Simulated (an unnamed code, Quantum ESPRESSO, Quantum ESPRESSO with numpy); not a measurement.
# Quantum ESPRESSO and the unnamed code on the carriers of KScS2 (invented, CuAu-ordered zincblende type), part 3 of 6

Wanted: the same band-edge quantities of KScS2 (invented, CuAu-ordered zincblende type) from two programs at one cell.

Quantum ESPRESSO 7.5 and the unnamed code; DFT PBE, scalar-relativistic, plane waves, GBRV ultrasoft pseudopotentials (the session's first sound run).

So far. Step 2 (Ground state, Quantum ESPRESSO): At this level the gap is 2.63 eV on the k-mesh of the self-consistent run, which can miss the band edges.

### 4. Effective masses, Quantum ESPRESSO

The curvature is taken from levels at small steps around each extremum, in 13 directions and at two step lengths.

Input file bands.in:

```
 &control
  verbosity = 'high'
    calculation='bands',
    prefix='x',
    outdir='./tmp',
    pseudo_dir='./pseudo',
 /
 &system
  nbnd = 26
    ibrav=0,
    nat=4,
    ntyp=3,
    ecutwfc=40.0,
    ecutrho=240.0,
    occupations='fixed',
 /
 &electrons
  diago_full_acc = .true.
  diago_thr_init = 1.0d-9
    conv_thr=1.0d-12,
    mixing_beta=0.7,
    electron_maxstep=100,
 /
ATOMIC_SPECIES
 K      39.0983  K.upf
 Sc     44.9559  Sc.upf
 S      32.0600  S.upf
CELL_PARAMETERS angstrom
     4.133675339    0.000000000    0.000000000
     0.000000000    4.133675339    0.000000000
     0.000000000    0.000000000    7.229080863
ATOMIC_POSITIONS crystal
 K      0.000000000   0.000000000   0.000000000
 Sc     0.500000000   0.500000000   0.500000000
 S      0.000000000   0.500000000   0.313991545
 S      0.500000000   0.000000000   0.686008455
K_POINTS crystal
 212
  -0.500000000 -0.500000000 -0.500000000 1
  -0.473684205 -0.500000000 -0.500000000 1
  -0.500000000 -0.473684205 -0.500000000 1
  -0.500000000 -0.500000000 -0.453978242 1
  -0.481391923 -0.481391923 -0.500000000 1
  -0.481391923 -0.518608077 -0.500000000 1
  -0.481391923 -0.500000000 -0.467457703 1
  -0.481391923 -0.500000000 -0.532542297 1
      [... 204 more points cut here ...]
```

Launch:

```console
$ OMP_NUM_THREADS=1 mpirun -n 4 pw.x -nk 4 -in bands.in > bands.out
```

Output:

```text
[banner, memory and clock lines left out]
Program PWSCF v.7.5

     Atomic positions and unit cell read from directory:
     ./tmp/x.save/

     Message from routine setup:
     using ibrav=0 with symmetry is DISCOURAGED, use correct ibrav instead

     G-vector sticks info

     bravais-lattice index     =            0
     lattice parameter (alat)  =       7.8115  a.u.
     unit-cell volume          =     833.5898 (a.u.)^3
     number of atoms/cell      =            4
     number of atomic types    =            3
     number of electrons       =        32.00
     number of Kohn-Sham states=           26
     kinetic-energy cutoff     =      40.0000  Ry
     charge density cutoff     =     240.0000  Ry
     Exchange-correlation=  SLA  PW   PBX  PBC
                           (   1   4   3   4   0   0   0)

     celldm(1)=   7.811514  celldm(2)=   0.000000  celldm(3)=   0.000000
     celldm(4)=   0.000000  celldm(5)=   0.000000  celldm(6)=   0.000000

     crystal axes: (cart. coord. in units of alat)
               a(1) = (   1.000000   0.000000   0.000000 )
               a(2) = (   0.000000   1.000000   0.000000 )
               a(3) = (   0.000000   0.000000   1.748826 )

     reciprocal axes: (cart. coord. in units 2 pi/alat)
               b(1) = (  1.000000  0.000000  0.000000 )
               b(2) = (  0.000000  1.000000  0.000000 )
               b(3) = (  0.000000  0.000000  0.571812 )

     PseudoPot. # 1 for K  read from file:
     ./pseudo/K.upf
     Pseudo is Ultrasoft + core correction, Zval =  9.0
     Using radial grid of  841 points,  6 beta functions with:
                l(1) =   0
                l(2) =   0
                l(3) =   1
                l(4) =   1
                l(5) =   2
                l(6) =   2
     Q(r) pseudized with  6 coefficients,  rinner =    1.500   1.500   1.500
                                                       1.500   1.500

     PseudoPot. # 2 for Sc read from file:
     ./pseudo/Sc.upf
     Pseudo is Ultrasoft + core correction, Zval = 11.0
     Using radial grid of  849 points,  6 beta functions with:
                l(1) =   0
                l(2) =   0
                l(3) =   1
                l(4) =   1
                l(5) =   2
                l(6) =   2
     Q(r) pseudized with  6 coefficients,  rinner =    1.200   1.200   1.200
                                                       1.200   1.200

     PseudoPot. # 3 for S  read from file:
     ./pseudo/S.upf
     Pseudo is Ultrasoft + core correction, Zval =  6.0
     Using radial grid of  907 points,  6 beta functions with:
                l(1) =   0
                l(2) =   0
                l(3) =   1
                l(4) =   1
                l(5) =   2
                l(6) =   2
     Q(r) pseudized with  8 coefficients,  rinner =    1.300   1.300   1.300
                                                       1.300   1.300

     atomic species   valence    mass     pseudopotential
     K                 9.00    39.09830     K ( 1.00)
     Sc               11.00    44.95590     Sc( 1.00)
     S                 6.00    32.06000     S ( 1.00)

      8 Sym. Ops. (no inversion) found

   Cartesian axes

     site n.     atom                  positions (alat units)
         1        K      tau(   1) = (   0.0000000   0.0000000   0.0000000  )
         2        Sc     tau(   2) = (   0.5000000   0.5000000   0.8744132  )
         3        S      tau(   3) = (   0.0000000   0.5000000   0.5491167  )
         4        S      tau(   4) = (   0.5000000   0.0000000   1.1997097  )

   Crystallographic axes

     site n.     atom                  positions (cryst. coord.)
         1        K      tau(   1) = (  0.0000000  0.0000000  0.0000000  )
         2        Sc     tau(   2) = (  0.5000000  0.5000000  0.5000000  )
         3        S      tau(   3) = (  0.0000000  0.5000000  0.3139915  )
         4        S      tau(   4) = (  0.5000000  0.0000000  0.6860085  )

     number of k points=   212
                       cart. coord. in units 2pi/alat
        k(    1) = (  -0.5000000  -0.5000000  -0.2859060), wk =   0.0094340
        k(    2) = (  -0.4736842  -0.5000000  -0.2859060), wk =   0.0094340
        k(    3) = (  -0.5000000  -0.4736842  -0.2859060), wk =   0.0094340
        k(    4) = (  -0.5000000  -0.5000000  -0.2595902), wk =   0.0094340
        k(    5) = (  -0.4813919  -0.4813919  -0.2859060), wk =   0.0094340
        k(    6) = (  -0.4813919  -0.5186081  -0.2859060), wk =   0.0094340
        [...]

                       cryst. coord.
        k(    1) = (  -0.5000000  -0.5000000  -0.5000000), wk =   0.0094340
        k(    2) = (  -0.4736842  -0.5000000  -0.5000000), wk =   0.0094340
        k(    3) = (  -0.5000000  -0.4736842  -0.5000000), wk =   0.0094340
        k(    4) = (  -0.5000000  -0.5000000  -0.4539782), wk =   0.0094340
        k(    5) = (  -0.4813919  -0.4813919  -0.5000000), wk =   0.0094340
        k(    6) = (  -0.4813919  -0.5186081  -0.5000000), wk =   0.0094340
        [...]

     Dense  grid:    52347 G-vectors     FFT dimensions: (  40,  40,  72)

     Smooth grid:    28527 G-vectors     FFT dimensions: (  32,  32,  60)

     Check: negative core charge=   -0.000002

     The potential is recalculated from file :
     ./tmp/x.save/charge-density

     Starting wfcs are   29 randomized atomic wfcs

     Band Structure Calculation
     Davidson diagonalization with overlap

     Computing kpt #:     1  of    53 on this pool

     Computing kpt #:     2  of    53 on this pool

     Computing kpt #:     3  of    53 on this pool

     Computing kpt #:     4  of    53 on this pool

     Computing kpt #:     5  of    53 on this pool

     Computing kpt #:     6  of    53 on this pool

     Computing kpt #:     7  of    53 on this pool

     Computing kpt #:     8  of    53 on this pool

     Computing kpt #:     9  of    53 on this pool

     Computing kpt #:    10  of    53 on this pool

     Computing kpt #:    11  of    53 on this pool

     Computing kpt #:    12  of    53 on this pool

     Computing kpt #:    13  of    53 on this pool

     Computing kpt #:    14  of    53 on this pool

     Computing kpt #:    15  of    53 on this pool

     Computing kpt #:    16  of    53 on this pool

[...]
Computing kpt #:    46  of    53 on this pool

     Computing kpt #:    47  of    53 on this pool

     Computing kpt #:    48  of    53 on this pool

     Computing kpt #:    49  of    53 on this pool

     Computing kpt #:    50  of    53 on this pool

     Computing kpt #:    51  of    53 on this pool

     Computing kpt #:    52  of    53 on this pool

     Computing kpt #:    53  of    53 on this pool

     ethr =  1.00E-09,  avg # of iterations = 87.8

     End of band structure calculation

          k =-0.5000-0.5000-0.2859 (  3536 PWs)   bands (ev):

   -45.6211 -26.0521 -24.3125 -24.2354 -24.2354  -9.7341  -9.7341  -9.4872
    -7.3353  -7.3353   0.7157   1.2394   1.4046   2.2080   2.2080   2.3936
     5.4805   5.4805   6.2693   6.2920   7.0770   8.9665   9.2748   9.2748
    11.5858  11.5858

          k =-0.4737-0.5000-0.2859 (  3540 PWs)   bands (ev):

   -45.6211 -26.0522 -24.3125 -24.2354 -24.2352  -9.7343  -9.7331  -9.4876
    -7.3366  -7.3359   0.7171   1.2422   1.4047   2.2020   2.2022   2.3991
     5.4824   5.4863   6.2725   6.3053   7.0770   8.9604   9.2762   9.2793
    11.5426  11.5860

          k =-0.5000-0.4737-0.2859 (  3540 PWs)   bands (ev):

   -45.6211 -26.0522 -24.3125 -24.2354 -24.2352  -9.7343  -9.7331  -9.4876
    -7.3366  -7.3359   0.7171   1.2422   1.4047   2.2020   2.2022   2.3991
     5.4824   5.4863   6.2725   6.3053   7.0770   8.9604   9.2762   9.2793
    11.5426  11.5860

          k =-0.5000-0.5000-0.2596 (  3552 PWs)   bands (ev):

   -45.6211 -26.0521 -24.3125 -24.2354 -24.2354  -9.7342  -9.7342  -9.4875
    -7.3353  -7.3353   0.7138   1.2349   1.4069   2.2077   2.2077   2.4006
     5.4808   5.4808   6.2583   6.3072   7.0725   8.9506   9.2724   9.2724
    11.5940  11.5940

     [... levels at further points cut ...]
          k =-0.4696-0.5304-0.0304 (  3541 PWs)   bands (ev):

   -45.6212 -26.0523 -24.3126 -24.2351 -24.2351  -9.7330  -9.7330  -9.4881
    -7.3399  -7.3345   0.6413   1.0761   1.5041   2.1856   2.1905   2.6904
     5.4953   5.5069   6.2181   6.6249   6.8659   8.2713   9.1816   9.1885
    11.7255  11.9749

     XML data file, pseudopotentials, collected wavefunctions
```

This step gave:

```
gap                             : 2.633 eV
least direct gap at the extrema : 2.793 eV
```

Principal masses from central differences at 0.008 and 0.03 1/Å; none where several bands meet, where no mass tensor could be fitted or where the gap at the point is too small for a parabola; 0.04 and 0.08 1/Å away from Γ, extrapolated to zero step, since the plane-wave count jumps with k. Band extrema:

```
      band  point    k1    k2    k3  valleys in the zone  degeneracy  E - E_VBM (eV)  direct gap there (eV)  m1 (m_e)  m2 (m_e)  m3 (m_e)  DOS mass of one valley (m_e)  conductivity mass (m_e)  non-parabolicity (1/eV)
conduction      A  -0.5  -0.5  -0.5                    1           2           2.633                  3.087         -         -         -                             -                        -                        -
conduction      Z     0     0  -0.5                    1           1           3.113                  3.131      4.45      4.45      4.65                          4.51                     4.51                        -
   valence      Γ     0     0     0                    1           2               0                  3.235         -         -         -                             -                        -                        -
   valence      M  -0.5  -0.5     0                    1           1         -0.1477                  2.793      1.03      11.8      11.8                          5.25                     2.63                        -
```

Cartesian directions of the cell. Directional masses, by row:

```
      band  point  branch from the edge  offset from the edge (eV)  m along 100 (m_e)  m along 010 (m_e)  m along 001 (m_e)  m along 110 (m_e)  m along 101 (m_e)  m along 011 (m_e)  m along 111 (m_e)
conduction      A                     1                          0               3.41               3.41               24.3               1.98               5.97               5.97               2.85
conduction      A                     2                          0               1.05               1.05               24.3               1.35                  2                  2               1.96
conduction      Z                     1                          0               4.45               4.45               4.66               4.45               4.54               4.54               4.52
   valence      Γ                     1                          0               9.68               9.68                 16               4.39               12.1               12.1               5.79
   valence      Γ                     2                          0              0.597              0.597                 16              0.643               1.15               1.15              0.946
   valence      M                     1                          0               11.7               11.7               1.03               11.9               1.89               1.89               2.63
```

The refined gap is 2.633 eV, within a few meV of the value on the ground-state mesh.

### 5. Transport from the interpolated bands, Quantum ESPRESSO

The bands are interpolated by star functions and summed on a fine mesh. With rigid bands and one relaxation time τ, the Seebeck coefficient is free of τ and the conductivities scale with it.

This step: DFT PBE, scalar-relativistic, plane waves, GBRV ultrasoft pseudopotentials (Quantum ESPRESSO with numpy post-processing).

This step gave:

```
hole density-of-states mass at 300 K     : 10.9 m_e, all valleys
electron density-of-states mass at 300 K : 6.79 m_e, all valleys; rough where light
gap used                                 : 2.633 eV
```

Mean of the diagonal. The Seebeck coefficient by n-type doping:

```
n-type doping (cm^-3)  300 K (μV/K)  600 K (μV/K)  900 K (μV/K)
               1.0e17          -908          -974         -1006
               1.0e18          -710          -776          -808
               3.0e18          -615          -681          -713
               1.0e19          -511          -577          -609
               3.0e19          -417          -483          -514
               1.0e20          -315          -379          -411
               3.0e20          -225          -284          -316
               1.0e21          -130          -180          -211
```

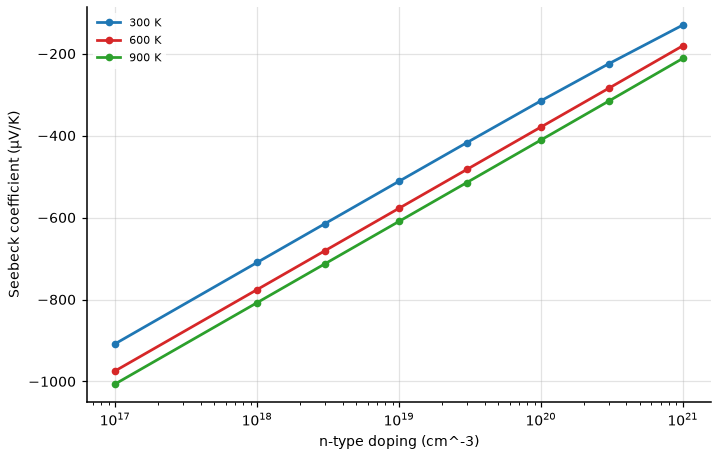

Seebeck coefficient against n-type doping.

Mean of the diagonal. The Seebeck coefficient by p-type doping:

```
p-type doping (cm^-3)  300 K (μV/K)  600 K (μV/K)  900 K (μV/K)
               1.0e17           984          1064          1082
               1.0e18           786           866           883
               3.0e18           691           771           788
               1.0e19           588           668           685
               3.0e19           493           573           590
               1.0e20           391           469           486
               3.0e20           299           375           391
               1.0e21           206           271           286
```

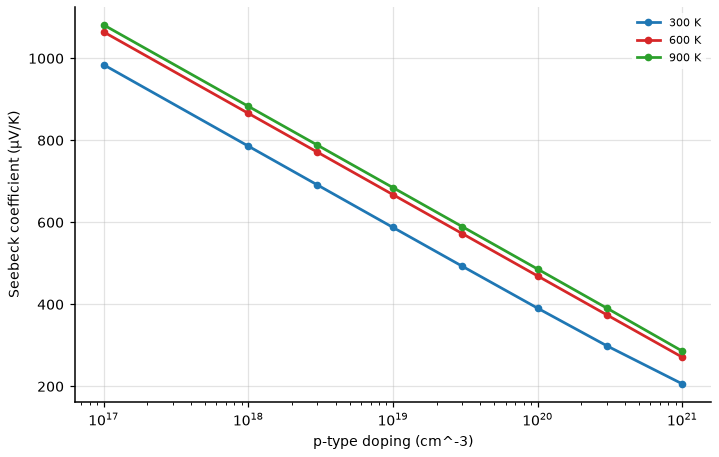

Seebeck coefficient against p-type doping.

Settings: bands on 14×14×8 points, 1171 star functions (5 a point), sums on 81×81×48; no shift of the gap.

### 6. Deformation potentials, Quantum ESPRESSO

Levels of different cells share no zero. Differences between bands need none; single edges are taken against the potential at the nuclei and a deep semicore band.

Numbers from this step:

```yaml
modulus_for_uniform_scaling_voigt: 32.4 GPa
conduction_volume_potential: 2.172 eV, from the deepest semicore band
valence_volume_potential: 2.73 eV, from the deepest semicore band
longitudinal_constants: 50.8, 50.8, 55.7 GPa, along x, y and z of the run's Cartesian frame, ions relaxed
effective_acoustic_potentials: 2.26, 3.94 eV, electrons and holes, as the scattering model takes them: the volume part, with a shear part where a uniaxial potential or b and d were obtained; below cubic symmetry the r.m.s. over the strain directions that were run, each counted once
bulk_modulus: 31.4 GPa
volume_deformation_potential_of_the_gap: -0.557 eV, dE_gap/dlnV
pressure_coefficient_of_the_gap: 11.5 meV/GPa
```

Central differences at +-0.01; hydro per unit volume strain; mean over a degenerate set; potential at the nuclei: smooth potential under a Gaussian of 0.2 Å, mean over atoms; neither reference gives absolute potentials. Deformation, by row:

```
strain        band  point  kx (Å⁻¹)  ky (Å⁻¹)  kz (Å⁻¹)  dE/d(strain), from the electrostatic potential at the nuclei (eV)  the same from the deepest semicore band (eV)  lowest branch less the mean (eV)  highest branch less the mean (eV)
 hydro  conduction      A     -0.76     -0.76    -0.435                                                              1.541                                         2.172                                 0                                  0
 hydro  conduction      Z         0         0    -0.435                                                              1.023                                         1.654                                 -                                  -
 hydro     valence      Γ         0         0         0                                                              2.098                                          2.73                                 0                                  0
    xx  conduction      A     -0.76     -0.76    -0.435                                                              0.793                                         2.002                            -0.528                              0.528
    xx  conduction      Z         0         0    -0.435                                                              0.571                                          1.78                                 -                                  -
    xx     valence      Γ         0         0         0                                                              0.991                                         2.199                            -3.536                              3.536
    zz  conduction      A     -0.76     -0.76    -0.435                                                              3.035                                         2.443                                 0                                  0
    zz  conduction      Z         0         0    -0.435                                                              1.985                                         1.393                                 -                                  -
    zz     valence      Γ         0         0         0                                                              4.296                                         3.704                                 0                                  0
```

One per cent more volume, by uniform scaling, moves the gap of 2.63 eV by -6 meV.

(Part 3 of 6 ends here.)

[Launcher and loader lines and one remark on files are left out of these logs.]

[Logs are printed without paths, hosts, clocks, repeated set-up lines and the standing remarks that a program may print on its own settings, such as how far it seeks lower states.]

[Hosts, paths, dates, database ids (printed as entryN), source tags and the programs' standing remarks are cut or masked in the printed files.]
